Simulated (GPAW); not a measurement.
# Si K-edge XANES of CuSi2P3 (P3m1), part 2 of 3

Aim: the near-edge shape at the Si K edge of CuSi2P3 (P3m1), and what the core hole does to it.

GPAW 26.7.0; X-ray absorption from dipole matrix elements to empty bands, plane-wave PAW LDA.

So far. Step 4 (Spectrum without a core hole, Si atom 6): Main maxima below 24 eV (height): 2.3 eV (2.01), 5.0 eV (1.67), 10.5 eV (1.24), 14.5 eV (0.99) and 19.1 eV (0.90). 

## (5) Supercell without a hole, the energy reference

Level of this step: plane-wave PAW DFT, LDA, self-consistent field (GPAW).

The photon energy needs a difference of total energies, so the cell and mesh of the coming hole run are first run without a hole.

scf.py

```python
import numpy as np
from ase import Atoms
from ase.parallel import parprint, paropen
from gpaw import GPAW, PW, FermiDirac, Mixer, MixerDif, setup_paths
from gpaw.test import gen
setup_paths.insert(0, '.')
gen('Si', name='nch1s', xcname='LDA', corehole=(1, 0, 0), write_xml=True)
from gpaw.mpi import world
world.barrier()

atoms = Atoms('Cu4P12Si8',
    cell=[[7.46397975, 0, 0],
     [-3.73198987, 6.46399607, 0],
     [0, 0, 9.085572]],
    scaled_positions=[[0.16666667, 0.33333333, 0.736991],
     [0.16666667, 0.83333333, 0.736991],
     [0.66666667, 0.33333333, 0.736991],
     [0.66666667, 0.83333333, 0.736991],
     [0, 0, 0.670485],
     [0, 0.5, 0.670485],
     [0.5, 0, 0.670485],
     [0.5, 0.5, 0.670485],
     [0.33333333, 0.16666667, 0.33468],
     [0.33333333, 0.66666667, 0.33468],
     [0.83333333, 0.16666667, 0.33468],
     [0.83333333, 0.66666667, 0.33468],
     [0.16666667, 0.33333333, 0.991734],
     [0.16666667, 0.83333333, 0.991734],
     [0.66666667, 0.33333333, 0.991734],
     [0.66666667, 0.83333333, 0.991734],
     [0, 0, 0.432801],
     [0, 0.5, 0.432801],
     [0.5, 0, 0.432801],
     [0.5, 0.5, 0.432801],
     [0.33333333, 0.16666667, 0.083308],
     [0.33333333, 0.66666667, 0.083308],
     [0.83333333, 0.16666667, 0.083308],
     [0.83333333, 0.66666667, 0.083308]],
    pbc=True)
atoms.calc = calc = GPAW(legacy_gpaw=True, mode=PW(430), xc='LDA', setups={16: 'nch1s'},
    kpts={'size': (3, 3, 2), 'gamma': True}, occupations=FermiDirac(0.1),
    charge=0, mixer=Mixer(0.1, 5, 50), maxiter=150,
    convergence={'density': 0.0001}, txt='scf.txt')
energy = atoms.get_potential_energy() + calc.get_reference_energy()
ef = calc.get_fermi_level()
out = dict(energy=energy, fermi=ef, forces=atoms.get_forces().tolist())
parprint(f'all-electron energy {energy:.4f} eV, Fermi level {ef:.4f} eV')
ev = np.array([[calc.get_eigenvalues(k, s) for k in range(len(calc.get_ibz_k_points()))] for s in range(calc.get_number_of_spins())])
out['homo'], out['lumo'], out['counts'] = ev[ev < ef].max(), ev[ev > ef].min(), sorted(set((ev < ef).sum((0, 2)).tolist()))
out['filled'] = (ev[:, 0] < ef).sum(1).tolist()
import json
with paropen('out.json', 'w') as f:
    json.dump(out, f)
```

The run is started by

```
$ OMP_NUM_THREADS=1 mpirun -n 4 gpaw python scf.py
```

Numbers of over 12 decimals in the logs are rounded to 6 here.

The program printed:

```text
Input parameters:
  convergence: {density: 0.0001}
  kpts: {gamma: True,
         size: (3, 3, 2)}
  maxiter: 150
  mixer: {backend: pulay,
          beta: 0.1,
          method: separate,
          nmaxold: 5,
          weight: 50}
  mode: {ecut: 430.0,
         name: pw}
  occupations: {fixmagmom: False,
                name: fermi-dirac,
                width: 0.1}
  setups: {16: nch1s}

Initialize ...

[...]
3s(2) :    -0.399754     1.114161
*s    :     0.600246
3p(2) :    -0.152955     1.005401
*p    :     0.847045
*d    :     0.000000
--------------------------------

Diagonalizing with gridspacing h=0.050

state   all-electron     PAW
-------------------------------
3s:      -0.399754    -0.399911
3p:      -0.152955    -0.153089
*d:                    0.032715
*f:                    0.069217
-------------------------------
all-electron energy -354084.8742 eV, Fermi level 6.3076 eV
[key lines of the parts left out:]
Converged after 18 iterations.
Dipole moment: (2.304778, -1.330665, -4.147992) |e|*Ang
Free energy:   -139.636315
Fermi level: 6.30764
```

The job ended after 82 s (4 MPI ranks of Arm Neoverse V1, shared host; peak memory 0.34 GiB).

Reference energy: -354084.874 eV with the cores included.

## (6) Spectrum with XCH, Si atom 5

The holes are 7.5 Å apart. In GPAW the data set carries the hole's charge, so charge=0 means a charged cell and charge=-1 a neutral one. The excited electron is kept in the cell, where it fills the lowest empty states and screens the hole. After the field has converged, empty bands are computed with the density fixed and the dipole matrix elements are summed.

xas.py

```python
import numpy as np
from ase import Atoms
from ase.parallel import parprint, paropen
from gpaw import GPAW, PW, FermiDirac, Mixer, MixerDif, setup_paths
from gpaw.test import gen
setup_paths.insert(0, '.')
gen('Si', name='fch1s', xcname='LDA', corehole=(1, 0, 1), write_xml=True)
from gpaw.mpi import world
world.barrier()

atoms = Atoms('Cu4P12Si8',
    cell=[[7.46397975, 0, 0],
     [-3.73198987, 6.46399607, 0],
     [0, 0, 9.085572]],
    scaled_positions=[[0.16666667, 0.33333333, 0.736991],
     [0.16666667, 0.83333333, 0.736991],
     [0.66666667, 0.33333333, 0.736991],
     [0.66666667, 0.83333333, 0.736991],
     [0, 0, 0.670485],
     [0, 0.5, 0.670485],
     [0.5, 0, 0.670485],
     [0.5, 0.5, 0.670485],
     [0.33333333, 0.16666667, 0.33468],
     [0.33333333, 0.66666667, 0.33468],
     [0.83333333, 0.16666667, 0.33468],
     [0.83333333, 0.66666667, 0.33468],
     [0.16666667, 0.33333333, 0.991734],
     [0.16666667, 0.83333333, 0.991734],
     [0.66666667, 0.33333333, 0.991734],
     [0.66666667, 0.83333333, 0.991734],
     [0, 0, 0.432801],
     [0, 0.5, 0.432801],
     [0.5, 0, 0.432801],
     [0.5, 0.5, 0.432801],
     [0.33333333, 0.16666667, 0.083308],
     [0.33333333, 0.66666667, 0.083308],
     [0.83333333, 0.16666667, 0.083308],
     [0.83333333, 0.66666667, 0.083308]],
    pbc=True)
atoms.calc = calc = GPAW(legacy_gpaw=True, mode=PW(430), xc='LDA', setups={16: 'fch1s'},
    kpts={'size': (3, 3, 2), 'gamma': True}, occupations=FermiDirac(0.1),
    charge=-1, mixer=Mixer(0.1, 5, 50), maxiter=150,
    convergence={'density': 0.0001}, txt='scf.txt')
energy = atoms.get_potential_energy() + calc.get_reference_energy()
ef = calc.get_fermi_level()
out = dict(energy=energy, fermi=ef, forces=atoms.get_forces().tolist())
parprint(f'all-electron energy {energy:.4f} eV, Fermi level {ef:.4f} eV')
ev = np.array([[calc.get_eigenvalues(k, s) for k in range(len(calc.get_ibz_k_points()))] for s in range(calc.get_number_of_spins())])
out['homo'], out['lumo'], out['counts'] = ev[ev < ef].max(), ev[ev > ef].min(), sorted(set((ev < ef).sum((0, 2)).tolist()))
out['filled'] = (ev[:, 0] < ef).sum(1).tolist()

from ase.units import Ha
from gpaw.xas import dipole_matrix_elements
nb = int(calc.get_number_of_electrons() / 2) + 263
top, nb = nb, nb + 8 + nb // 12
nscf = calc.fixed_density(kpts={'size': (3, 3, 3), 'gamma': True}, nbands=nb,
    convergence={'bands': top, 'eigenstates': 1e-5}, maxiter=60, txt='nscf.txt')
cell = atoms.cell.array
ops = [cell.T @ U.T @ np.linalg.inv(cell.T) for U in nscf.wfs.kd.symmetry.op_scc]
E = np.arange(-6, 34, 0.1)
fwhm = np.interp(E, [4, 25], [0.9, 3.5])
Y, X, zero, highest = 0, 0, 1e9, 1e9
for spin in range(nscf.get_number_of_spins()):
    wfs = nscf.wfs
    A = dipole_matrix_elements(wfs.setups[16])
    eps = np.zeros((wfs.kd.nibzkpts, nb))
    d = np.zeros((3, A.shape[1], wfs.kd.nibzkpts, nb), complex)
    for kpt in wfs.kpt_u:
        if kpt.s == spin and 16 in kpt.P_ani:
            eps[kpt.k] = kpt.eps_n * Ha
            d[:, :, kpt.k] = (kpt.weight * wfs.nspins / 2) ** 0.5 * np.inner(A, kpt.P_ani[16])
    world.sum(eps)
    world.sum(d)
    T = np.einsum('amkn,bmkn->abkn', d, d.conj()).real
    T = sum(np.einsum('ai,ijkn,bj->abkn', R, T, R) for R in ops) / len(ops)
    empty = eps > ef
    zero, highest = min(zero, eps[empty].min()), min(highest, eps[:, top - 1].min())
    lines = [(eps, T, empty)] if spin == 0 else lines + [(eps, T, empty)]
for eps, T, empty in lines:
    f = np.einsum('aakn->akn', T).reshape(3, -1)
    x = eps.ravel() - zero
    w = np.interp(x, E, fwhm) / 2.35482
    g = np.exp(-0.5 * ((E[:, None] - x) / w) ** 2) / (w * (2 * np.pi) ** 0.5)
    Y = Y + (f * empty.ravel()) @ g.T
    X = X + (f * ~empty.ravel()) @ g.T
out.update(E=E.round(2).tolist(), xas=Y.tolist(), xes=X.tolist(), zero=zero, valid=highest - zero, nk=len(eps), nb=nb)
for i in range(0, len(E), 10):
    parprint(f'{E[i]:7.2f}', *(f'{v:10.3e}' for v in Y[:, i]))
import json
with paropen('out.json', 'w') as f:
    json.dump(out, f)
```

The run is started by

```
$ OMP_NUM_THREADS=1 mpirun -n 4 gpaw python xas.py
```

The program printed:

```text
Input parameters:
  charge: -1
  convergence: {density: 0.0001}
  kpts: {gamma: True,
         size: (3, 3, 2)}
  maxiter: 150
  mixer: {backend: pulay,
          beta: 0.1,
          method: separate,
          nmaxold: 5,
          weight: 50}
  mode: {ecut: 430.0,
         name: pw}
  occupations: {fixmagmom: False,
                name: fermi-dirac,
                width: 0.1}
  setups: {16: fch1s}

Initialize ...

[... PAW data sets ...]

Reference energy: -352091.771867  # eV

Spin-paired calculation

[... convergence settings ...]
Symmetries present (total): 1
  [... symmetry matrices ...]

18 k-points: 3 x 3 x 2 Monkhorst-Pack grid + [0.000000,0.000000,1/4]
10 k-points in the irreducible part of the Brillouin zone
       k-points in crystal coordinates                weights
   0:     0.00000000    0.00000000    0.00000000          1/18
   1:     0.00000000    0.00000000    0.50000000          1/18
   2:     0.00000000    0.33333333    0.00000000          2/18
   3:     0.00000000    0.33333333    0.50000000          2/18
   4:     0.33333333   -0.33333333    0.00000000          2/18
   5:     0.33333333   -0.33333333    0.50000000          2/18
   6:     0.33333333    0.00000000    0.00000000          2/18
   7:     0.33333333    0.00000000    0.50000000          2/18
   8:     0.33333333    0.33333333    0.00000000          2/18
   9:     0.33333333    0.33333333    0.50000000          2/18

Wave functions: Plane wave expansion
  Cutoff energy: 430.000 eV
  Number of coefficients (min, max): 8856, 8922
  Pulay-stress correction: 0.000000 eV/Ang^3 (de/decut=0.000000)
  Using FFTW library
  Wavefunction extrapolation:
    Improved wavefunction reuse through dual PAW basis

Occupation numbers: Fermi-Dirac:
  width: 0.1000  # eV

Eigensolver
   Davidson(niter=2)

Densities:
  Coarse grid: 36*36*45 grid
  Fine grid: 72*72*90 grid
  Total Charge: 0.000000

Density mixing:
  Method: separate
  Backend: pulay
  Linear mixing parameter: 0.1
  old densities: 5
  Width of damping distribution: 1.1
  Damping of long wavelength oscillations: 50

[... Hamiltonian set-up ...]
Number of atoms: 24
Number of atomic orbitals: 116
Number of bands in calculation: 87
Number of valence electrons: 137
Bands to converge: occupied

... initialized

Initializing position-dependent things.

Density initialized from atomic densities
Creating initial wave functions:
  87 bands from LCAO basis set

           P        P

             P        P
           Cu       Cu

         P   Cu   P   Cu

         Si P     Si P
              P         P
            Si       Si
                 P        P
              Si        Si

                 Si       Si

Atomic positions and initial magnetic moments

Positions:
   0 Cu     0.000000    2.154665    6.695985    ( 0.0000,  0.0000,  0.0000)
   1 Cu    -1.865995    5.386663    6.695985    ( 0.0000,  0.0000,  0.0000)
   2 Cu     3.731990    2.154665    6.695985    ( 0.0000,  0.0000,  0.0000)
   3 Cu     1.865995    5.386663    6.695985    ( 0.0000,  0.0000,  0.0000)
   4 P      0.000000    0.000000    6.091740    ( 0.0000,  0.0000,  0.0000)
   5 P     -1.865995    3.231998    6.091740    ( 0.0000,  0.0000,  0.0000)
   6 P      3.731990    0.000000    6.091740    ( 0.0000,  0.0000,  0.0000)
[...]
21 Si    -0.000000    4.309331    0.756901    ( 0.0000,  0.0000,  0.0000)
  22 Si     5.597985    1.077333    0.756901    ( 0.0000,  0.0000,  0.0000)
  23 Si     3.731990    4.309331    0.756901    ( 0.0000,  0.0000,  0.0000)

Unit cell:
           periodic     x           y           z      points  spacing
  1. axis:    yes    7.463980    0.000000    0.000000    36     0.1796
  2. axis:    yes   -3.731990    6.463996    0.000000    36     0.1796
  3. axis:    yes    0.000000    0.000000    9.085572    45     0.2019

  Lengths:   7.463980   7.463980   9.085572
  Angles:   90.000000  90.000000 120.000000

Effective grid spacing dv^(1/3) = 0.1959

iter:   1  -170.543524
iter:   2  -157.733676   +0.03  -0.89
iter:   3  -151.192509   -1.18  -0.95
iter:   4  -149.552420   -0.92  -1.06
iter:   5  -149.783966   -1.36  -1.25
iter:   6  -149.255167   -2.07  -1.23
iter:   7  -148.702513   -1.60  -1.54
iter:   8  -148.605416   -2.87  -1.98
iter:   9  -148.596721   -3.29  -2.27
iter:  10  -148.591371c  -4.02  -2.43
iter:  11  -148.590454c  -4.60  -2.65
iter:  12  -148.590090c  -4.75  -2.83
iter:  13  -148.589959c  -5.62  -2.96
iter:  14  -148.589969c  -4.71  -3.01
iter:  15  -148.589848c  -5.53  -3.27
iter:  16  -148.589850c  -5.76  -3.36
iter:  17  -148.589861c  -6.31  -3.72
iter:  18  -148.589864c  -6.81  -4.10c
iter:  19  -148.589867c  -7.72c -4.33c

Converged after 19 iterations.

Dipole moment: (2.497703, -1.442049, -4.120016) |e|*Ang

Energy contributions relative to reference atoms: (reference = -352091.771867)

Kinetic:        +65.376834
Potential:      -69.461329
External:        +0.000000
XC:            -144.387330
Entropy (-ST):   -0.227321
Local:           -0.004382
SIC:             +0.000000
--------------------------
Free energy:   -148.703528
Extrapolated:  -148.589867

Showing only first 2 kpts
 Kpt  Band  Eigenvalues  Occupancy
  0    66      5.69082    1.99725
  0    67      5.86026    1.98513
  0    68      5.86026    1.98513
  0    69      5.98299    1.95017

  1    66      5.84585    1.98712
  1    67      5.93599    1.96856
  1    68      5.93599    1.96856
[...]
Fermi level: 6.34970

No gap
No difference between direct/indirect transitions

Forces in eV/Ang:
  0 Cu    0.00000    0.00100   -0.06021
  1 Cu    0.00086   -0.00050   -0.06021
  2 Cu    0.00000   -0.00000   -0.03582
  3 Cu   -0.00086   -0.00050   -0.06021
  4 P    -0.00000    0.00000   -0.17430
  5 P     0.01890    0.01091    0.42720
  6 P    -0.00000   -0.02182    0.42720
[...]
21 Si    0.00000   -0.00000   -0.12492
 22 Si    0.05203   -0.03004   -0.06293
 23 Si    0.00000    0.06008   -0.06293
Scalar-relativistic atomic LDA calculation for Si (Silicon, Z=14)
Core hole in 1s state (1s occupation: 1.0)
450 radial gridpoints.
|------------------------------------------------|
|------------------------------------------------|
[... the atom generator's iteration count ...]

Energy contributions:
-------------------------
Kinetic:     +220.780583
XC:           -16.024777
Potential:   -425.439960
-------------------------
Total:       -220.684154

state      eigenvalue         ekin         rmax
-----------------------------------------------
1s^1.0 :   -70.908741    95.421565        0.072
2s^2.0 :    -6.456485    14.802915        0.434
2p^6.0 :    -4.992185    14.606350        0.356
3s^2.0 :    -0.832237     2.282916        1.576
3p^2.0 :    -0.531202     1.774628        1.742
-----------------------------------------------
(units: Bohr and Hartree)

Generating PAW setup
Kinetic energy of the core from tauc = 213.098295270902
Cutoffs:
rc(s)=2.000
rc(p)=2.000
rc(d)=2.000
rc(vbar)=1.800
rc(comp)=2.000
rc(nct)=2.000

Kinetic energy of the core states: 212.665494
Charge: 1.0
Core electrons: 9.0
Valence electrons: 4.0
Pseudo-core charge: 0.076274
Shape function alpha=2.500
Pseudo-electron charge 4.459138
state    eigenvalue         norm
--------------------------------
3s(2) :    -0.832237     1.189334
*s    :     0.167763
3p(2) :    -0.531202     1.002098
*p    :     0.468798
*d    :     0.000000
--------------------------------

Diagonalizing with gridspacing h=0.050

state   all-electron     PAW
-------------------------------
3s:      -0.832237    -0.832487
3p:      -0.531202    -0.531501
*d:                   -0.147046
*f:                   -0.019078
-------------------------------
all-electron energy -352240.3617 eV, Fermi level 6.3497 eV
[...]
31.00  3.337e-06  3.335e-06  3.588e-06
  32.00  3.025e-06  3.017e-06  3.424e-06
  33.00  2.792e-06  2.767e-06  3.154e-06
```

It took 11 min on 4 MPI ranks; peak memory 0.8 GiB.

The Si K spectrum, Si atom 5, excited-electron core hole (neutral cell) (energy from the lowest empty level; intensity scaled to a mean of 1 over the first 20 eV; polarised curves are means over the symmetry-equivalent atoms):

| E (eV) | isotropic | ε ⊥ c | ε ∥ c |
| --- | --- | --- | --- |
| -2.0 | 0.00 | 0.00 | 0.00 |
| -0.5 | 0.12 | 0.13 | 0.12 |
| 1.0 | 2.25 | 2.97 | 0.80 |
| 2.5 | 1.35 | 1.53 | 0.99 |
| 4.0 | 1.33 | 0.76 | 2.46 |
| 5.5 | 0.81 | 0.79 | 0.87 |
| 7.0 | 0.67 | 0.60 | 0.80 |
| 8.5 | 1.11 | 1.09 | 1.15 |
| 10.0 | 0.92 | 0.99 | 0.77 |
| 11.5 | 0.77 | 0.74 | 0.84 |
| 13.0 | 0.93 | 1.00 | 0.80 |
| 14.5 | 0.84 | 0.84 | 0.85 |
| 16.0 | 0.76 | 0.70 | 0.89 |
| 17.5 | 0.78 | 0.77 | 0.80 |
| 19.0 | 0.76 | 0.77 | 0.73 |
| 20.5 | 0.67 | 0.64 | 0.74 |
| 22.0 | 0.67 | 0.62 | 0.77 |
| 23.5 | 0.68 | 0.63 | 0.79 |
| 25.0 | 0.67 | 0.62 | 0.76 |
| 26.5 | 0.67 | 0.62 | 0.75 |
| 28.0 | 0.66 | 0.64 | 0.71 |
| 29.5 | 0.63 | 0.63 | 0.64 |

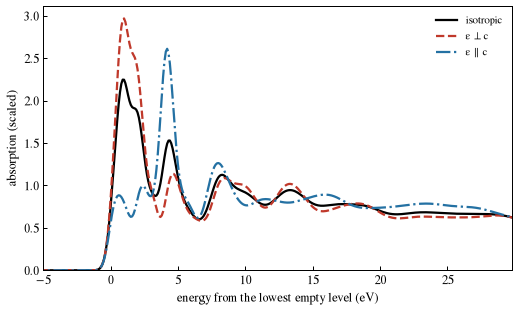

The Si K edge, Si atom 5, excited-electron core hole (neutral cell): main maxima at 0.9, 4.4 and 8.3 eV.

Main maxima below 24 eV (height): 0.9 eV (2.25), 4.4 eV (1.53), 8.3 eV (1.13) and 13.3 eV (0.95). 

The total-energy difference is 1844.51 eV. One term is added: -14.86 eV, since the hole is spin-paired here and a spin-polarised one costs that much less in the free atom (computed apart). The photon energy is then 1829.65 eV. The tabulated edge of the element is 1839 eV. The functional leaves an error in such absolute values: in the free atom LDA prices this hole 7.8 eV below PBE (computed apart), and PBE is itself good to a few eV.

## (7) Spectrum with XCH, Si atom 6

The holes are 7.5 Å apart. The excited electron is kept in the cell, where it fills the lowest empty states and screens the hole. After the field has converged, empty bands are computed with the density fixed and the dipole matrix elements are summed.

Edit xas.py of step 6 so:

```diff
@@ -39,3 +39,3 @@
     pbc=True)
-atoms.calc = calc = GPAW(legacy_gpaw=True, mode=PW(430), xc='LDA', setups={16: 'fch1s'},
+atoms.calc = calc = GPAW(legacy_gpaw=True, mode=PW(430), xc='LDA', setups={20: 'fch1s'},
     kpts={'size': (3, 3, 2), 'gamma': True}, occupations=FermiDirac(0.1),
@@ -64,3 +64,3 @@
     wfs = nscf.wfs
-    A = dipole_matrix_elements(wfs.setups[16])
+    A = dipole_matrix_elements(wfs.setups[20])
     eps = np.zeros((wfs.kd.nibzkpts, nb))
@@ -68,5 +68,5 @@
     for kpt in wfs.kpt_u:
-        if kpt.s == spin and 16 in kpt.P_ani:
+        if kpt.s == spin and 20 in kpt.P_ani:
             eps[kpt.k] = kpt.eps_n * Ha
-            d[:, :, kpt.k] = (kpt.weight * wfs.nspins / 2) ** 0.5 * np.inner(A, kpt.P_ani[16])
+            d[:, :, kpt.k] = (kpt.weight * wfs.nspins / 2) ** 0.5 * np.inner(A, kpt.P_ani[20])
     world.sum(eps)
```

The program printed:

```text
Input parameters:
  charge: -1
  convergence: {density: 0.0001}
  kpts: {gamma: True,
         size: (3, 3, 2)}
  maxiter: 150
  mixer: {backend: pulay,
          beta: 0.1,
          method: separate,
          nmaxold: 5,
          weight: 50}
  mode: {ecut: 430.0,
         name: pw}
  occupations: {fixmagmom: False,
                name: fermi-dirac,
                width: 0.1}
  setups: {20: fch1s}

Initialize ...

[...]
*p    :     0.468798
*d    :     0.000000
--------------------------------

Diagonalizing with gridspacing h=0.050

state   all-electron     PAW
-------------------------------
3s:      -0.832237    -0.832487
3p:      -0.531202    -0.531501
*d:                   -0.147046
*f:                   -0.019078
-------------------------------
all-electron energy -352240.2604 eV, Fermi level 6.3959 eV
[...]
32.00  3.099e-06  3.103e-06  3.229e-06
  33.00  2.894e-06  2.909e-06  2.603e-06
[key lines of the parts left out:]
Converged after 18 iterations.
Dipole moment: (2.169724, -1.111389, -4.426022) |e|*Ang
Free energy:   -148.590637
Fermi level: 6.39593
```

The job ended after 12 min (4 MPI ranks; peak memory 0.8 GiB; 48 min of CPU time).

The Si K spectrum, Si atom 6, excited-electron core hole (neutral cell) (energy from the lowest empty level; intensity scaled to a mean of 1 over the first 20 eV; polarised curves are means over the symmetry-equivalent atoms):

| E (eV) | isotropic | ε ⊥ c | ε ∥ c |
| --- | --- | --- | --- |
| -2.0 | 0.00 | 0.00 | 0.00 |
| -0.5 | 0.08 | 0.08 | 0.09 |
| 1.0 | 2.27 | 2.15 | 2.51 |
| 2.5 | 1.36 | 1.25 | 1.59 |
| 4.0 | 1.31 | 1.66 | 0.59 |
| 5.5 | 0.80 | 0.81 | 0.76 |
| 7.0 | 0.58 | 0.41 | 0.91 |
| 8.5 | 1.12 | 1.04 | 1.29 |
| 10.0 | 1.06 | 1.17 | 0.83 |
| 11.5 | 0.81 | 0.82 | 0.78 |
| 13.0 | 0.79 | 0.80 | 0.76 |
| 14.5 | 0.81 | 0.79 | 0.86 |
| 16.0 | 0.69 | 0.66 | 0.75 |
| 17.5 | 0.75 | 0.77 | 0.72 |
| 19.0 | 0.76 | 0.80 | 0.69 |
| 20.5 | 0.66 | 0.64 | 0.69 |
| 22.0 | 0.60 | 0.56 | 0.67 |
| 23.5 | 0.60 | 0.57 | 0.65 |
| 25.0 | 0.67 | 0.66 | 0.68 |
| 26.5 | 0.73 | 0.75 | 0.69 |
| 28.0 | 0.71 | 0.72 | 0.69 |
| 29.5 | 0.64 | 0.61 | 0.70 |

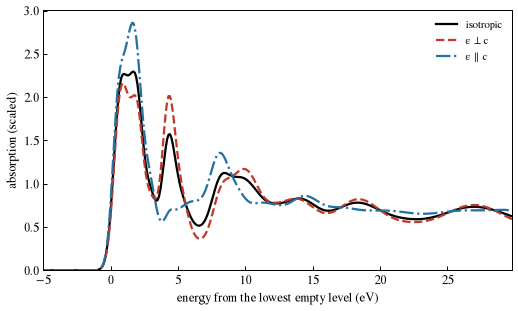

The Si K edge, Si atom 6, excited-electron core hole (neutral cell): main maxima at 1.7, 4.4 and 8.5 eV.

Main maxima below 24 eV (height): 1.7 eV (2.30), 4.4 eV (1.57), 8.5 eV (1.12), 14.0 eV (0.83) and 18.3 eV (0.78). 

The total-energy difference is 1844.61 eV. With the free-atom term of -14.86 eV for this edge, the photon energy is 1829.75 eV.

[end of part 2 of 3]

[Banner, clock and machine lines of the logs are left out without a mark of their own.]

[Logs are printed without paths, hosts, clocks, repeated set-up lines and the standing remarks that a program may print on its own settings, such as how far it seeks lower states.]

[Hosts, paths, dates, database ids (printed as entryN), source tags and the programs' standing remarks are cut or masked in the printed files.]

[Lists of maxima count a maximum above −3 eV only where it reaches 4 % of the highest in the window and stands out from its surroundings by 2 % of it (1.5 % where it reaches 55 %); shoulders and weaker maxima are passed over, and of the rest the first, up to two pre-edge ones and the few strongest are named.]
